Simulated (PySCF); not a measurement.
C$_{5}$H$_{12}$OSSi

The calculation's input:

```
{"job": {"kind": "nmr", "xc": "PBE0", "basis": "pcSseg-1"}, "charge": 0, "multiplicity": 1}
C     -2.297767     1.262254     0.157735
C     -1.784891     0.041674     0.091666
C     -2.354595    -1.017394    -0.799805
C     -0.566860    -0.351537     0.860298
Si     0.989912    -0.148726    -0.204329
S      1.159714     1.881300    -0.906902
O      2.216988    -0.478339     0.791671
C      3.580537    -0.250508     0.577654
H     -3.161044     1.550565    -0.417827
H     -1.887218     2.016596     0.808086
H     -1.596117    -1.368217    -1.498084
H     -2.678759    -1.871786    -0.206467
H     -3.205728    -0.641987    -1.361624
H     -0.642058    -1.389881     1.177492
H     -0.469989     0.263031     1.755490
H      1.019458    -0.996661    -1.397693
H     -0.143122     2.091755    -1.014483
H      3.966166    -0.938269    -0.177324
H      3.750872     0.773640     0.240030
H      4.099351    -0.416831     1.521380
```

Launched as:

```sh
OMP_NUM_THREADS=1 python probes_run.py task.json out
```

Geometry: GFN2-xTB.

Theory: PBE0/pcSseg-1, SCF density, gas phase, non-relativistic in PySCF 2.14.0.

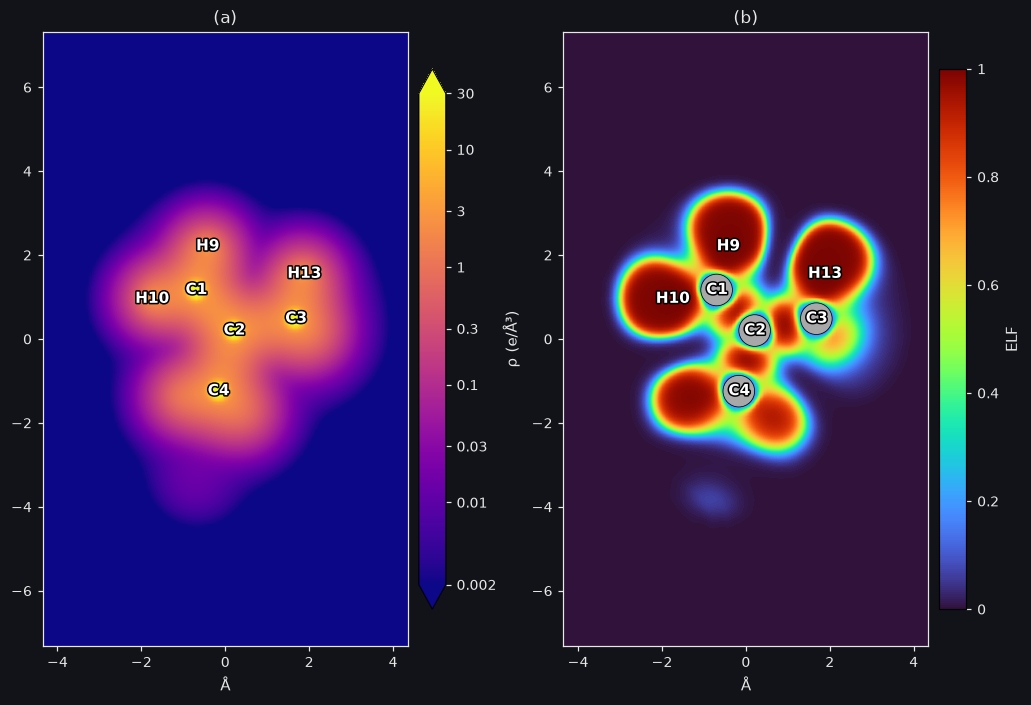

Figure 1. (a) total electron density; (b) electron localisation function on the plane of atoms C2, C1 and H9. Grey discs cover the atomic cores in the ELF map.

### What do the fields say about this system?

The section cuts through C and H sites. C–C (1.33 Å): ρ at the midpoint is about 2.3 e/Å³; the ELF peaks at about 0.95 between the atoms; a short, multiple covalent bond. C–H (1.08 Å): ρ at the midpoint is about 2 e/Å³; the ELF climbs to about 1 towards the hydrogen, as it does in any bond to H (an ordinary covalent bond to hydrogen). C–C (1.49 Å): ρ is about 1.7 e/Å³ halfway; the ELF peaks at about 0.95 between the atoms, as expected for localised, covalent bonding.

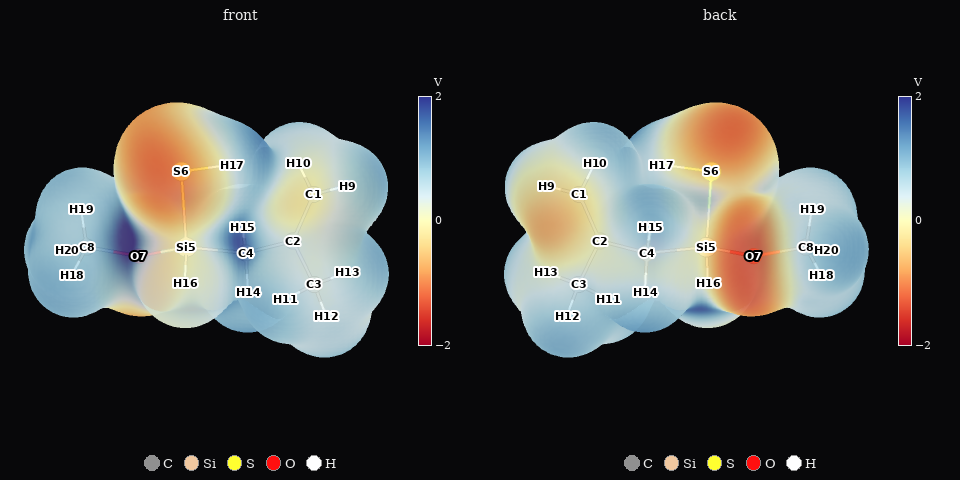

Figure 2. The molecular electrostatic potential painted on the density surface at 0.004 e/bohr³, seen from the front and from behind; the colour scale runs from red (negative) to blue (positive).

### Which sites attract a positive test charge, and which a negative one?

A positive charge is drawn to the negative regions and a negative charge to the positive ones. The most negative region (about −1.3 V) lies over O7, the most positive (about +1.9 V) over Si5. O7 is a likely acceptor of a hydrogen bond.

The PBE0/pcSseg-1 NMR shielding run behind this (20 atoms in its input) took 82 s (wall time) on one thread of Arm Neoverse N1, with a peak memory of 1 GiB. The host was shared with other jobs, which can slow a run.
